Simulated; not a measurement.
# Sn on the In site in InP: how the atoms around it move

Sn on the In site in InP, a crystal with space group F4̄3m: neutral, in a supercell of 54 atoms whose total spin moment was set to 1 μB. The atoms were relaxed with r²SCAN.

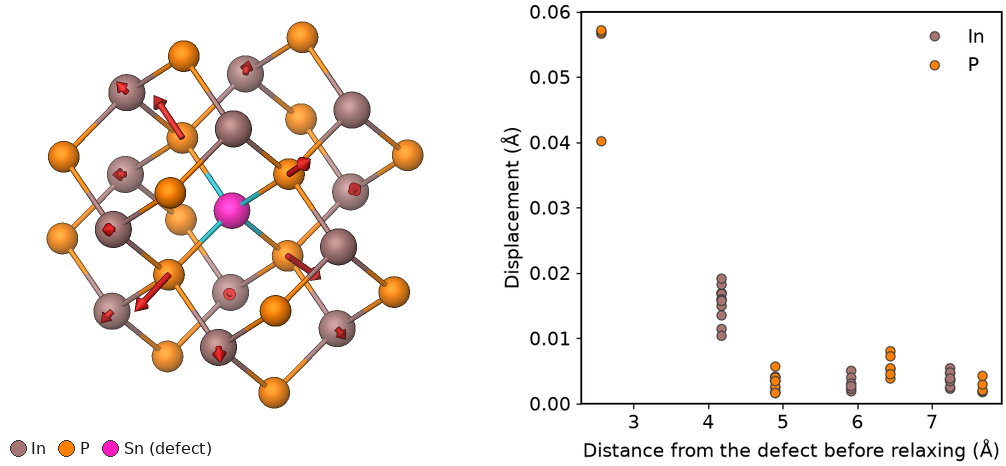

Left: the surroundings of the defect before relaxing, with arrows 26 times as long as the displacements. Right: how far each other atom moves.

The nearest neighbours of the Sn atom are four P. Their distance from it grows from 2.56 to 2.61 Å on average. The largest displacement of another atom is 0.06 Å; beyond 6.3 Å, half the shortest distance between a defect and its periodic image, no atom moves by more than 0.01 Å.

Run time: 20 min on 4 threads of Arm Neoverse V2, shared host (relaxation of atoms, r2SCAN, spin-polarised, In26SnP27, 54 atoms, k-mesh 2×2×2, cutoff 500 eV).
